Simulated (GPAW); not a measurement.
# Fe K ELNES/XANES of FeNi (Cmmm) from DFT, part 2 of 3

Aim: the near-edge shape at the Fe K edge of FeNi (Cmmm), and what the core hole does to it.

GPAW 26.7.0; X-ray absorption from dipole matrix elements to empty bands, plane-wave PAW LDA.

So far. Step 2 (The field without a hole): The mesh shows no gap, so the system is treated as a metal and the core electron is put at the Fermi level (neutral cell). Step 3 (Spectrum without a core hole, Fe atom 2): Main maxima below 30 eV (height): 3.3 eV (0.25), 8.8 eV (4.04), 10.8 eV (3.49) and 19.6 eV (0.62). A K edge sees empty p states.

## (5) Spectrum with XCH, Fe atom 2

The holes are 6.1 Å apart. In GPAW the data set carries the hole's charge, so charge=0 means a charged cell and charge=-1 a neutral one. The excited electron is kept in the cell, where it fills the lowest empty states and screens the hole. After the field has converged, empty bands are computed with the density fixed and the dipole matrix elements are summed.

xas.py

```python
import numpy as np
from ase import Atoms
from ase.parallel import parprint, paropen
from gpaw import GPAW, PW, FermiDirac, Mixer, MixerDif, setup_paths
from gpaw.test import gen
setup_paths.insert(0, '.')
gen('Fe', name='fch1s', xcname='LDA', corehole=(1, 0, 1), write_xml=True)
from gpaw.mpi import world
world.barrier()

atoms = Atoms('Ni8Fe8',
    cell=[[-1.437016, -5.943936, 0],
     [-4.311048, -1.981312, -3.949288],
     [4.311048, 1.981312, -3.949288]],
    scaled_positions=[[0.125, 0.5625, 0.9375],
     [0.125, 0.0625, 0.4375],
     [0.375, 0.1875, 0.3125],
     [0.625, 0.8125, 0.6875],
     [0.625, 0.3125, 0.1875],
     [0.875, 0.9375, 0.5625],
     [0.375, 0.6875, 0.8125],
     [0.875, 0.4375, 0.0625],
     [0, 0, 0],
     [0, 0.5, 0.5],
     [0.25, 0.625, 0.375],
     [0.5, 0.25, 0.75],
     [0.5, 0.75, 0.25],
     [0.75, 0.375, 0.625],
     [0.25, 0.125, 0.875],
     [0.75, 0.875, 0.125]],
    magmoms=[2.0, 2.0, 2.0, 2.0, 2.0, 2.0, 2.0, 2.0, 4.0, 4.0, 4.0, 4.0, 4.0, 4.0, 4.0, 4.0],
    pbc=True)
atoms.calc = calc = GPAW(legacy_gpaw=True, mode=PW(430, force_complex_dtype=True), xc='LDA', setups={8: 'fch1s'},
    kpts={'size': (4, 3, 3), 'gamma': True}, occupations=FermiDirac(0.1),
    charge=-1, mixer=MixerDif(0.05, 8, 50), maxiter=150,
    convergence={'density': 0.0001, 'eigenstates': 1e-6}, txt='scf.txt')
energy = atoms.get_potential_energy() + calc.get_reference_energy()
ef = calc.get_fermi_level()
out = dict(energy=energy, fermi=ef, forces=atoms.get_forces().tolist(), magmoms=atoms.get_magnetic_moments().tolist())
parprint(f'all-electron energy {energy:.4f} eV, Fermi level {ef:.4f} eV')
ev = np.array([[calc.get_eigenvalues(k, s) for k in range(len(calc.get_ibz_k_points()))] for s in range(calc.get_number_of_spins())])
out['homo'], out['lumo'], out['counts'] = ev[ev < ef].max(), ev[ev > ef].min(), sorted(set((ev < ef).sum((0, 2)).tolist()))
out['filled'] = (ev[:, 0] < ef).sum(1).tolist()

from ase.units import Ha
from gpaw.xas import dipole_matrix_elements
nb = int(calc.get_number_of_electrons() / 2) + 190
top, nb = nb, nb + 8 + nb // 12
nscf = calc.fixed_density(kpts={'size': (4, 3, 3), 'gamma': True}, nbands=nb,
    convergence={'bands': top, 'eigenstates': 5e-3}, maxiter=60, txt='nscf.txt')
cell = atoms.cell.array
ops = [cell.T @ U.T @ np.linalg.inv(cell.T) for U in nscf.wfs.kd.symmetry.op_scc]
E = np.arange(-6, 34, 0.1)
fwhm = np.interp(E, [4, 25], [1.25, 3.5])
Y, X, zero, highest = 0, 0, 1e9, 1e9
for spin in range(nscf.get_number_of_spins()):
    wfs = nscf.wfs
    mine = wfs.bd.get_slice()  # this rank's bands
    A = dipole_matrix_elements(wfs.setups[8])
    eps = np.zeros((wfs.kd.nibzkpts, nb))
    d = np.zeros((3, A.shape[1], wfs.kd.nibzkpts, nb), complex)
    for kpt in wfs.kpt_u:
        if kpt.s == spin and 8 in kpt.P_ani:
            eps[kpt.k, mine] = kpt.eps_n * Ha
            d[:, :, kpt.k, mine] = (kpt.weight * wfs.nspins / 2) ** 0.5 * np.inner(A, kpt.P_ani[8])
    world.sum(eps)
    world.sum(d)
    T = np.einsum('amkn,bmkn->abkn', d, d.conj()).real
    T = sum(np.einsum('ai,ijkn,bj->abkn', R, T, R) for R in ops) / len(ops)
    empty = eps > ef
    zero, highest = min(zero, eps[empty].min()), min(highest, eps[:, top - 1].min())
    lines = [(eps, T, empty)] if spin == 0 else lines + [(eps, T, empty)]
for eps, T, empty in lines:
    f = np.einsum('aakn->akn', T).reshape(3, -1)
    x = eps.ravel() - zero
    w = np.interp(x, E, fwhm) / 2.35482
    g = np.exp(-0.5 * ((E[:, None] - x) / w) ** 2) / (w * (2 * np.pi) ** 0.5)
    Y = Y + (f * empty.ravel()) @ g.T
    X = X + (f * ~empty.ravel()) @ g.T
out.update(E=E.round(2).tolist(), xas=Y.tolist(), xes=X.tolist(), zero=zero, valid=highest - zero, nk=len(eps), nb=nb)
for i in range(0, len(E), 10):
    parprint(f'{E[i]:7.2f}', *(f'{v:10.3e}' for v in Y[:, i]))
import json
with paropen('out.json', 'w') as f:
    json.dump(out, f)
```

The run is started by

```
> OMP_NUM_THREADS=1 mpirun -n 4 gpaw python xas.py
```

Numbers of over 12 decimals in the logs are rounded to 6 here.

The log of the run:

```text
Input parameters:
  charge: -1
  convergence: {density: 0.0001,
                eigenstates: 1e-06}
  kpts: {gamma: True,
         size: (4, 3, 3)}
  maxiter: 150
  mixer: {backend: pulay,
          beta: 0.05,
          method: difference,
          nmaxold: 8,
          weight: 50}
  mode: {ecut: 430.0,
         force_complex_dtype: True,
         name: pw}
  occupations: {fixmagmom: False,
                name: fermi-dirac,
                width: 0.1}
  setups: {8: fch1s}

Initialize ...

[... PAW data sets ...]

Reference energy: -599735.219341  # eV

Spin-polarized calculation.
Initial magnetic moment: 48.000000

[... convergence settings ...]
Symmetries present (total): 4
  [... symmetry matrices ...]

36 k-points: 4 x 3 x 3 Monkhorst-Pack grid + [1/8,0.000000,0.000000]
14 k-points in the irreducible part of the Brillouin zone
       k-points in crystal coordinates                weights
   0:     0.00000000    0.00000000    0.00000000          1/36
   1:     0.00000000    0.33333333   -0.33333333          2/36
   2:     0.00000000    0.33333333    0.00000000          4/36
   3:     0.00000000    0.33333333    0.33333333          2/36
   4:     0.25000000   -0.33333333    0.33333333          2/36
   5:     0.25000000    0.00000000    0.00000000          2/36
   6:     0.25000000    0.00000000    0.33333333          4/36
   7:     0.25000000    0.33333333   -0.33333333          2/36
   8:     0.25000000    0.33333333    0.00000000          4/36
   9:     0.25000000    0.33333333    0.33333333          4/36
          ...
  13:     0.50000000    0.33333333    0.33333333          2/36

Wave functions: Plane wave expansion
  Cutoff energy: 430.000 eV
  Number of coefficients (min, max): 3624, 3669
  Pulay-stress correction: 0.000000 eV/Ang^3 (de/decut=0.000000)
  Using FFTW library
  Wavefunction extrapolation:
    Improved wavefunction reuse through dual PAW basis

Occupation numbers: Fermi-Dirac:
  width: 0.1000  # eV

Eigensolver
   Davidson(niter=2)

Densities:
  Coarse grid: 30*30*30 grid
  Fine grid: 60*60*60 grid
  Total Charge: 0.000000

Density mixing:
  Method: difference
  Backend: pulay
  Linear mixing parameter: 0.05
  old densities: 8
  Width of damping distribution: 1.1
  Damping of long wavelength oscillations: 50

[... Hamiltonian set-up ...]
Number of atoms: 16
Number of atomic orbitals: 168
Number of bands in calculation: 149
Number of valence electrons: 193
Bands to converge: occupied

... initialized

Initializing position-dependent things.

Density initialized from atomic densities
Creating initial wave functions:
  149 bands from LCAO basis set

                     Fe

                        Ni
                    Ni
               Ni    Fe     Fe

           Ni   Fe     Fe
            Fe     Fe   Ni
       Fe           Ni
               Ni
           Ni

Atomic positions and initial magnetic moments

Positions:
   0 Ni     1.437016   -0.000000   -5.923932    ( 0.0000,  0.0000,  2.0000)
   1 Ni     1.437016   -0.000000   -1.974644    ( 0.0000,  0.0000,  2.0000)
   2 Ni     0.000000   -1.981312   -1.974644    ( 0.0000,  0.0000,  2.0000)
   3 Ni    -1.437016   -3.962624   -5.923932    ( 0.0000,  0.0000,  2.0000)
   4 Ni    -1.437016   -3.962624   -1.974644    ( 0.0000,  0.0000,  2.0000)
   5 Ni    -2.874032   -5.943936   -5.923932    ( 0.0000,  0.0000,  2.0000)
   6 Ni    -0.000000   -1.981312   -5.923932    ( 0.0000,  0.0000,  2.0000)
[...]
13 Fe     0.000000   -3.962624   -3.949288    ( 0.0000,  0.0000,  4.0000)
  14 Fe     2.874032   -0.000000   -3.949288    ( 0.0000,  0.0000,  4.0000)
  15 Fe    -4.311048   -5.943936   -3.949288    ( 0.0000,  0.0000,  4.0000)

Unit cell:
           periodic     x           y           z      points  spacing
  1. axis:    yes   -1.437016   -5.943936    0.000000    30     0.1600
[...]
Converged after 59 iterations.

Dipole moment: (0.000000, 0.000000, -0.000000) |e|*Ang

Total magnetic moment: (0.000000, 0.000000, 24.502295)
Local magnetic moments:
   0 Ni ( 0.000000,  0.000000,  0.641499)
   1 Ni ( 0.000000,  0.000000,  0.641499)
   2 Ni ( 0.000000,  0.000000,  0.662496)
   3 Ni ( 0.000000,  0.000000,  0.662496)
   4 Ni ( 0.000000,  0.000000,  0.662496)
   5 Ni ( 0.000000,  0.000000,  0.641499)
   6 Ni ( 0.000000,  0.000000,  0.662496)
   7 Ni ( 0.000000,  0.000000,  0.641499)
   8 Fe ( 0.000000,  0.000000,  1.698484)
   9 Fe ( 0.000000,  0.000000,  2.482560)
  10 Fe ( 0.000000,  0.000000,  2.500245)
  11 Fe ( 0.000000,  0.000000,  2.530878)
  12 Fe ( 0.000000,  0.000000,  2.530878)
  13 Fe ( 0.000000,  0.000000,  2.500245)
  14 Fe ( 0.000000,  0.000000,  2.530846)
  15 Fe ( 0.000000,  0.000000,  2.530846)

Energy contributions relative to reference atoms: (reference = -599735.219341)

Kinetic:       +144.362571
Potential:     -120.604954
External:        +0.000000
XC:            -213.044247
Entropy (-ST):   -0.601582
Local:           +1.559806
SIC:             +0.000000
--------------------------
Free energy:   -188.328406
Extrapolated:  -188.027615

Spin contamination: 11.902173 electrons
Showing only first 2 kpts
                      Up                     Down
 Kpt  Band  Eigenvalues  Occupancy  Eigenvalues  Occupancy
  0    94      7.83885    0.99998      9.85361    0.00009
  0    95      7.85816    0.99998      9.87659    0.00007
  0    96      7.89046    0.99997      9.88351    0.00007
  0    97      7.89603    0.99996      9.90956    0.00005

  1    94      7.82404    0.99998      9.61466    0.00096
  1    95      7.82943    0.99998      9.73308    0.00030
  1    96      7.87357    0.99997      9.78966    0.00017
  1    97      7.87880    0.99997      9.89496    0.00006

Fermi level: 8.92031

No gap
No difference between direct/indirect transitions

Forces in eV/Ang:
  0 Ni   -0.00357   -0.00671    0.09230
  1 Ni   -0.00357   -0.00671   -0.09230
  2 Ni   -0.01448    0.08013   -0.02166
  3 Ni    0.01448   -0.08013    0.02166
  4 Ni    0.01448   -0.08013   -0.02166
  5 Ni    0.00357    0.00671    0.09230
  6 Ni   -0.01448    0.08013    0.02166
[...]
13 Fe    0.00428    0.01087    0.00000
 14 Fe    0.01334    0.03754    0.00000
 15 Fe   -0.01334   -0.03754    0.00000
Scalar-relativistic atomic LDA calculation for Fe (Iron, Z=26)
Core hole in 1s state (1s occupation: 1.0)
600 radial gridpoints.
|------------------------------------------------|
|------------------------------------------------|
[... the atom generator's iteration count ...]

Energy contributions:
-------------------------
Kinetic:    +1017.191859
XC:           -46.144240
Potential:  -1978.893260
-------------------------
Total:      -1007.845641

state      eigenvalue         ekin         rmax
-----------------------------------------------
1s^1.0 :  -267.812489   339.542654        0.038
2s^2.0 :   -32.757975    64.605958        0.217
2p^6.0 :   -28.815929    64.226874        0.173
3s^2.0 :    -4.204234    14.362904        0.677
3p^6.0 :    -2.970751    12.917389        0.677
3d^6.0 :    -0.864258     8.881693        0.650
4s^2.0 :    -0.535768     1.777873        2.128
4p^0.0 :    -0.326687     1.191254        2.559
-----------------------------------------------
(units: Bohr and Hartree)

Generating PAW setup
Kinetic energy of the core from tauc = 967.165349
Cutoffs:
rc(s)=2.200
rc(p)=2.000
rc(d)=2.000
rc(vbar)=1.800
rc(comp)=2.000
rc(nct)=2.200

Kinetic energy of the core states: 960.345957
Charge: 1.0
Core electrons: 17.0
Valence electrons: 8.0
Pseudo-core charge: 0.606597
Shape function alpha=2.500
Pseudo-electron charge 4.166632
state    eigenvalue         norm
--------------------------------
4s(2) :    -0.535768     1.073068
*s    :     0.464232
4p(0) :    -0.326687     0.992560
*p    :     0.673313
3d(6) :    -0.864258     0.235650
*d    :     0.135742
--------------------------------

Diagonalizing with gridspacing h=0.050

state   all-electron     PAW
-------------------------------
4s:      -0.535768    -0.535906
4p:      -0.326687    -0.326805
3d:      -0.864258    -0.864759
*f:                   -0.021137
-------------------------------
all-electron energy -599923.2470 eV, Fermi level 8.9203 eV
  -6.00  7.085e-37  1.808e-36  1.352e-36
  -5.00  2.544e-28  6.161e-28  4.804e-28
  -4.00  2.775e-21  6.299e-21  5.150e-21
  -3.00  9.457e-16  1.984e-15  1.699e-15
  -2.00  1.059e-11  2.018e-11  1.783e-11
  -1.00  4.298e-09  7.241e-09  6.359e-09
  -0.00  8.225e-08  1.168e-07  9.283e-08
[...]
31.00  5.337e-07  5.241e-07  5.386e-07
  32.00  5.030e-07  5.050e-07  5.179e-07
  33.00  4.856e-07  4.703e-07  4.830e-07
```

Elapsed: 7.1 min, on 4 MPI ranks of AMD EPYC 9R14 (Zen 4), shared host; peak memory 0.96 GiB; 28 min of CPU time.

The Fe K spectrum, Fe atom 2, excited-electron core hole (neutral cell) (energy from the lowest empty level; intensity scaled to a mean of 1 over the first 20 eV; polarised curves are means over the symmetry-equivalent atoms):

| E (eV) | isotropic | ε ∥ x | ε ∥ y | ε ∥ z |
| --- | --- | --- | --- | --- |
| -2.0 | 0.00 | 0.00 | 0.00 | 0.00 |
| -0.5 | 0.08 | 0.06 | 0.10 | 0.09 |
| 1.0 | 0.45 | 0.45 | 0.55 | 0.35 |
| 2.5 | 0.55 | 0.54 | 0.54 | 0.57 |
| 4.0 | 0.58 | 0.58 | 0.53 | 0.64 |
| 5.5 | 0.44 | 0.41 | 0.48 | 0.42 |
| 7.0 | 0.56 | 0.55 | 0.50 | 0.63 |
| 8.5 | 0.87 | 0.95 | 0.84 | 0.81 |
| 10.0 | 1.14 | 1.06 | 1.19 | 1.16 |
| 11.5 | 1.31 | 1.33 | 1.28 | 1.31 |
| 13.0 | 1.34 | 1.32 | 1.39 | 1.32 |
| 14.5 | 1.21 | 1.11 | 1.31 | 1.20 |
| 16.0 | 1.34 | 1.45 | 1.26 | 1.31 |
| 17.5 | 1.55 | 1.62 | 1.48 | 1.56 |
| 19.0 | 1.67 | 1.63 | 1.71 | 1.67 |
| 20.5 | 1.71 | 1.62 | 1.70 | 1.81 |
| 22.0 | 1.42 | 1.38 | 1.39 | 1.50 |
| 23.5 | 1.09 | 1.07 | 1.14 | 1.06 |
| 25.0 | 0.99 | 0.99 | 1.01 | 0.98 |
| 26.5 | 1.06 | 1.05 | 1.00 | 1.12 |
| 28.0 | 1.21 | 1.26 | 1.14 | 1.23 |
| 29.5 | 1.30 | 1.37 | 1.26 | 1.27 |
| 31.0 | 1.29 | 1.30 | 1.28 | 1.31 |

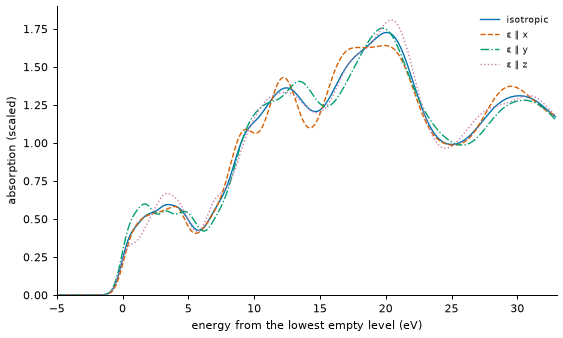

The Fe K edge, Fe atom 2, excited-electron core hole (neutral cell): main maxima at 3.5, 12.5 and 20.1 eV.

Main maxima below 30 eV (height): 3.5 eV (0.59), 12.5 eV (1.36) and 20.1 eV (1.73). A K edge sees empty p states. The weak features of the first eV are p character mixed into the empty d bands; the main 4p edge lies above them.

The total-energy difference is 7091.36 eV.

## (6) Spectrum with FCH, Fe atom 2

The holes are 6.1 Å apart. In GPAW the data set carries the hole's charge, so charge=0 means a charged cell and charge=-1 a neutral one. The excited electron is left out and a uniform background balances the charge. After the field has converged, empty bands are computed with the density fixed and the dipole matrix elements are summed.

Changed against the first core-hole run: core hole to FCH.

Edit xas.py of step 5 so:

```diff
@@ -34,3 +34,3 @@
     kpts={'size': (4, 3, 3), 'gamma': True}, occupations=FermiDirac(0.1),
-    charge=-1, mixer=MixerDif(0.05, 8, 50), maxiter=150,
+    charge=0, mixer=MixerDif(0.05, 8, 50), maxiter=150,
     convergence={'density': 0.0001, 'eigenstates': 1e-6}, txt='scf.txt')
```

The log of the run:

```text
Input parameters:
  convergence: {density: 0.0001,
                eigenstates: 1e-06}
  kpts: {gamma: True,
         size: (4, 3, 3)}
  maxiter: 150
  mixer: {backend: pulay,
          beta: 0.05,
          method: difference,
          nmaxold: 8,
          weight: 50}
  mode: {ecut: 430.0,
         force_complex_dtype: True,
         name: pw}
  occupations: {fixmagmom: False,
                name: fermi-dirac,
                width: 0.1}
  setups: {8: fch1s}

Initialize ...

[... PAW data sets ...]

Reference energy: -599735.219341  # eV

Spin-polarized calculation.
[...]
iter: 148  -196.921358c  -4.99  -3.71    +25.3363
iter: 149  -196.924837c  -5.22  -3.47    +25.3556
iter: 150  -196.930234c  -4.53  -3.26    +25.4005

Did not converge!

Here are some tips:

1) Make sure the geometry and spin-state is physically sound.
2) Use less aggressive density mixing.
3) Solve the eigenvalue problem more accurately at each scf-step.
4) Use a smoother distribution function for the occupation numbers.
5) Try adding more empty states.
6) Use enough k-points.
7) Don't let your structure optimization algorithm take too large steps.
8) Solve the Poisson equation more accurately.
9) Better initial guess for the wave functions.

See details here:

Errorcode: 42
```

The job ended after 12 min (4 MPI ranks; peak memory 0.39 GiB).

No converged result was reached; the numbers in the log don't describe the system.

The iterations didn't settle within their limit, so this step gives no result.

## (7) Reference energy of the supercell

The cell and mesh change for the next run, so it gets a reference energy of its own.

scf.py

```python
import numpy as np
from ase import Atoms
from ase.parallel import parprint, paropen
from gpaw import GPAW, PW, FermiDirac, Mixer, MixerDif, setup_paths
from gpaw.test import gen
setup_paths.insert(0, '.')
gen('Fe', name='nch1s', xcname='LDA', corehole=(1, 0, 0), write_xml=True)
from gpaw.mpi import world
world.barrier()

atoms = Atoms('Ni2Fe2',
    cell=[[2.874032, 0, 0],
     [0, -3.962624, 0],
     [-1.437016, 1.981312, -3.949288]],
    scaled_positions=[[0.25, 0.75, 0.5],
     [0.75, 0.25, 0.5],
     [0, 0, 0],
     [0.5, 0.5, 0]],
    magmoms=[2.0, 2.0, 4.0, 4.0],
    pbc=True)
atoms.calc = calc = GPAW(legacy_gpaw=True, mode=PW(430, force_complex_dtype=True), xc='LDA', setups={2: 'nch1s'},
    kpts={'size': (6, 6, 6), 'gamma': True}, occupations=FermiDirac(0.1),
    charge=0, mixer=MixerDif(0.05, 8, 50), maxiter=150,
    convergence={'density': 0.0001, 'eigenstates': 1e-6}, txt='scf.txt')
energy = atoms.get_potential_energy() + calc.get_reference_energy()
ef = calc.get_fermi_level()
out = dict(energy=energy, fermi=ef, forces=atoms.get_forces().tolist(), magmoms=atoms.get_magnetic_moments().tolist())
parprint(f'all-electron energy {energy:.4f} eV, Fermi level {ef:.4f} eV')
ev = np.array([[calc.get_eigenvalues(k, s) for k in range(len(calc.get_ibz_k_points()))] for s in range(calc.get_number_of_spins())])
out['homo'], out['lumo'], out['counts'] = ev[ev < ef].max(), ev[ev > ef].min(), sorted(set((ev < ef).sum((0, 2)).tolist()))
out['filled'] = (ev[:, 0] < ef).sum(1).tolist()
import json
with paropen('out.json', 'w') as f:
    json.dump(out, f)
```

The run is started by

```
> OMP_NUM_THREADS=1 mpirun -n 4 gpaw python scf.py
```

The log of the run:

```text
Input parameters:
  convergence: {density: 0.0001,
                eigenstates: 1e-06}
  kpts: {gamma: True,
         size: (6, 6, 6)}
  maxiter: 150
  mixer: {backend: pulay,
          beta: 0.05,
          method: difference,
          nmaxold: 8,
          weight: 50}
  mode: {ecut: 430.0,
         force_complex_dtype: True,
         name: pw}
  occupations: {fixmagmom: False,
                name: fermi-dirac,
[...]
<dir> UserWarning: Initial realspace grid (14,20,24) inconsistent with symmetries.
  warnings.warn(
<dir> UserWarning: Using symmetrized grid: (24,24,24).

  warnings.warn('Using symmetrized grid: ({},{},{}).\n'.format(*N_c))
<dir> UserWarning: Initial realspace grid (14,20,24) inconsistent with symmetries.
  warnings.warn(
<dir> UserWarning: Using symmetrized grid: (24,24,24).

  warnings.warn('Using symmetrized grid: ({},{},{}).\n'.format(*N_c))
all-electron energy -151753.6336 eV, Fermi level 8.9561 eV
[key lines of the parts left out:]
Converged after 22 iterations.
Dipole moment: (-0.000000, -0.000000, 0.000000) |e|*Ang
Free energy:    -36.640857
Fermi level: 8.95611
```

It took 35 s on 4 MPI ranks; peak memory 0.36 GiB.

(Continued in part 3 of 3.)

[Banner, clock and machine lines of the logs are left out without a mark of their own.]

[Logs are printed without paths, hosts, clocks, repeated set-up lines and the standing remarks that a program may print on its own settings, such as how far it seeks lower states.]

[Hosts, paths, dates, database ids (printed as entryN), source tags and the programs' standing remarks are cut or masked in the printed files.]

[Lists of maxima count a maximum above −3 eV only where it reaches 4 % of the highest in the window and stands out from its surroundings by 2 % of it (1.5 % where it reaches 55 %); shoulders and weaker maxima are passed over, and of the rest the first, up to two pre-edge ones and the few strongest are named.]
